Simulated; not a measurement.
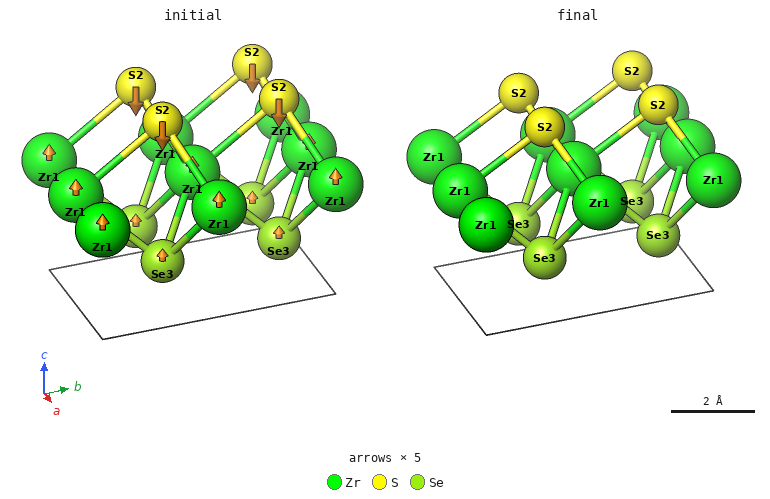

The structure of a slab of composition ZrSeS (coarse preliminary run) before (left) and after (right) a relaxation, at one scale. The orange arrows give the displacements (the part carried along by the change of the cell is left out), 5 times their true length.

A ball-and-stick model of the 2 × 2 repeat of the cell, outlined in the plane, without the vacuum, seen slightly off an axis.

Theory: DFT PBE+D3(BJ), scalar-relativistic, plane waves, PAW.

The input:
```yaml
crystal:
  lattice:
    - [3.697058, 0.0, 0.0]
    - [-1.848529, 3.2017461473, 0.0]
    - [0.0, 0.0, 32.0]
  atoms:
    - { symbol: Zr, position: [0.0, 0.0, 0.5] }
    - { symbol: S, position: [0.3333333333, 0.6666666667, 0.5542324784] }
    - { symbol: Se, position: [0.3333333333, 0.6666666667, 0.4457675216] }
  periodic: [true, true, false]
basis:
  ecutwfc: 420
kpoints:
  mp_grid: { grid: [6, 6, 1] }
hamiltonian:
  xc: pbe
  dispersion: d3bj
scf:
  occupations: { method: gaussian, width: 0.1 }
output:
  forces: true
  stress: true
  eigenvalues: true
relax:
  adjacent_minimum: "off"
  f_tol: 0.05
  max_steps: 80
  cell: { stress_2d_tol: 0.02 }
```

### What changed between the two?

The atom that moves furthest relative to the cell and the layer's centre is S2 (0.15 Å along the normal (−c)). Largest moves by element: S 0.15 Å, Zr 0.08 Å, Se 0.06 Å. In the plane the drawn cell goes a 7.394 → 7.209 Å (−2.5 %), b 7.394 → 7.209 Å (−2.5 %). Near-neighbour distances that change, for instance: Zr1–S2 2.751 → 2.569 Å, Zr1–Se3 2.751 → 2.722 Å. Bond angles that change, for instance: Zr1–S2–Zr1 84.4° → 89.1°, S2–Zr1–S2 84.4° → 89.1°, S2–Zr1–Se3 78.2° → 76.0°. Over 4 accepted moves (5 points after the start) the energy falls by 0.351 eV per cell of the calculation. Largest force component: 2.2 eV/Å at the start, 0.0091 eV/Å at the end. At 1 point the geometry stayed and the basis and grid were re-selected for the new cell (energy shift of 0.3 meV per cell of the calculation at most each time).

The PBE+D3(BJ) cell relaxation behind this (3 atoms in its input) took 45 s (wall time) on one thread (processor not recorded). The program was a development build.
